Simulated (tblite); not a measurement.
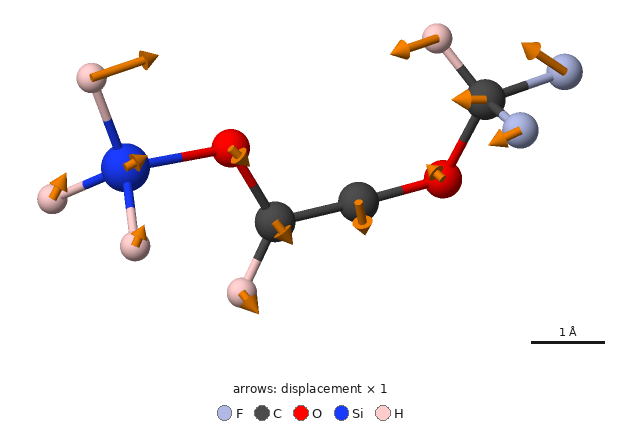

This is a relaxation of C3H5F2O2Si (multiplicity 2). The starting structure is drawn; orange arrows show the displacements, at their true length. The two geometries are superimposed by the best rigid fit.

Style: ball-and-stick. Shown at a tilt.

These are results of GFN2-xTB geometry optimisation, gas phase in tblite 0.8.0, not measurements. 

**What did the optimiser do to the structure, and how much energy did it gain?**

The energy falls by 0.631 eV in 82 geometry steps. An H atom moves most after the best rigid fit: 1.05 Å. By element the largest moves are H 1.05 Å, F 0.85 Å, C 0.61 Å, O 0.41 Å, Si 0.37 Å. Among the contacts that change: C–O 1.414 → 1.375 Å, C–F 1.371 → 1.337 Å, H–Si 1.489 → 1.462 Å, C–H 1.081 → 1.105 Å. Among the angles between lasting bonds that change: O–C–C 178.2° → 134.1°, O–Si–H 110.1° → 98.1°, C–O–Si 119.8° → 131.6°. The run took 0.75 s on 1 thread of Arm Neoverse N1, with other jobs on the host.
